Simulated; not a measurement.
# The atomisation energy (no zero-point term) down a group: F to Br

One atom is swapped for its congeners: C2HF3 (trifluoroethylene) `FC=C(F)F`; C2HClF2 `F/C=C(\F)Cl`; C2HBrF2 `F/C=C(\F)Br`. All are singlets with charge 0.

Shapes, held fixed at every level: PBE0-D4/def2-TZVP. Programs: an electronic-structure code. Values in eV.

```
              level  C2HF3  C2HClF2  C2HBrF2
      HF/def2-TZVPP  16.94    15.93    15.39
  PBE-D4/def2-TZVPP  26.86    25.43    24.87
B3LYP-D4/def2-TZVPP  25.28    23.86    23.32
 PBE0-D4/def2-TZVPP  25.65    24.35    23.78
 wB97M-V/def2-TZVPP  25.47    24.11    23.46
 CCSD(T)/def2-TZVPP  24.52    23.14    22.65
```

At CCSD(T)/def2-TZVPP the atomisation energy falls at every step, from 24.52 to 22.65 eV. Every level shows the same order. Relativity is left out for Br unless named. Correlated rows may include outer-core shells of Br, which these sets cover unevenly. Spin-orbit coupling, which grows down the group, is left out (summed over each molecule's free atoms 0.06, 0.08, 0.19 eV).

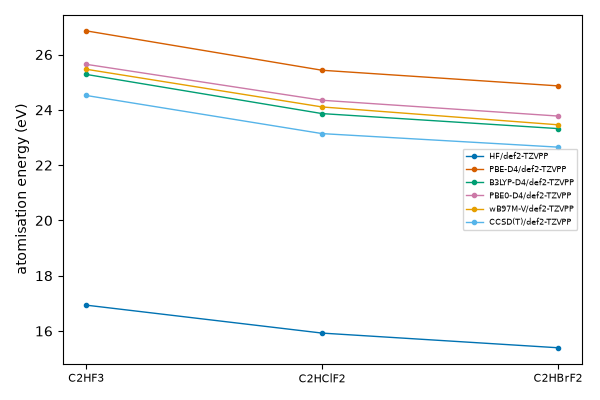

The trend along the series, level by level.

Run times: 15 timed runs behind this (inputs of 6 atoms) took 0.85 s to 4.1 min of wall time each (median 4.1 s), on 2 threads (processor not recorded). Among them: PBE-D4/def2-TZVPP single point (3 runs), 0.85 to 4.7 s each; CCSD(T)/def2-TZVPP single point (3 runs), 21 s to 4.1 min each. This isn't a like-for-like benchmark. The program was a development build.
